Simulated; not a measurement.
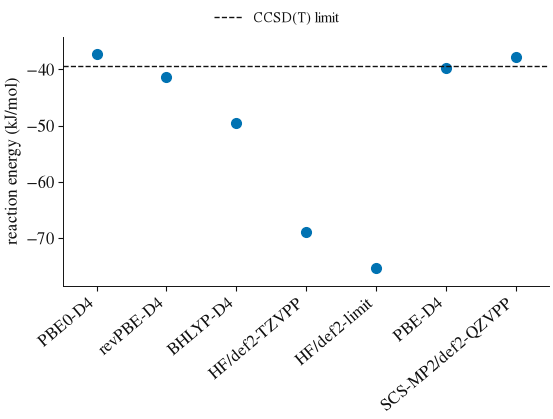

Electronic reaction energy of CH₃CdCl ([CH3][Cd][Cl]) + HF (F) → CdClF ([F][Cd][Cl]) + CH₄ (C) (SMILES in brackets) at several levels (functionals in def2-TZVPP unless a basis is named), isolated molecules at PBE0-D4 triple-zeta geometries, minima by their frequencies, no zero-point or thermal terms. The line is frozen-core CCSD(T) at the basis limit (MP2 extrapolated from triple and quadruple zeta, plus CCSD(T) less MP2 in a smaller set). The distance of SCS-MP2/def2-QZVPP to the limit includes basis error. Core potentials past Kr. The limit lies 7.5 kJ/mol from CCSD(T)/def2-TZVPP, so the line itself is uncertain by a part of that.

**What range do the values span, the line included?**

From −75.4 kJ/mol (HF/def2-limit) to −37.3 kJ/mol (PBE0-D4).

**What do zero-point energy and temperature add?**

Zero-point change 3.8 kJ/mol; at 298.15 K and 1 bar the CCSD(T) limit plus thermal terms gives an enthalpy of reaction of −36.4 and a free energy of −34.4 kJ/mol (harmonic PBE0-D4 modes, ideal gas).

Known limits of this run: outer-core shells are correlated without core-valence functions, which makes the correlated values less sure.
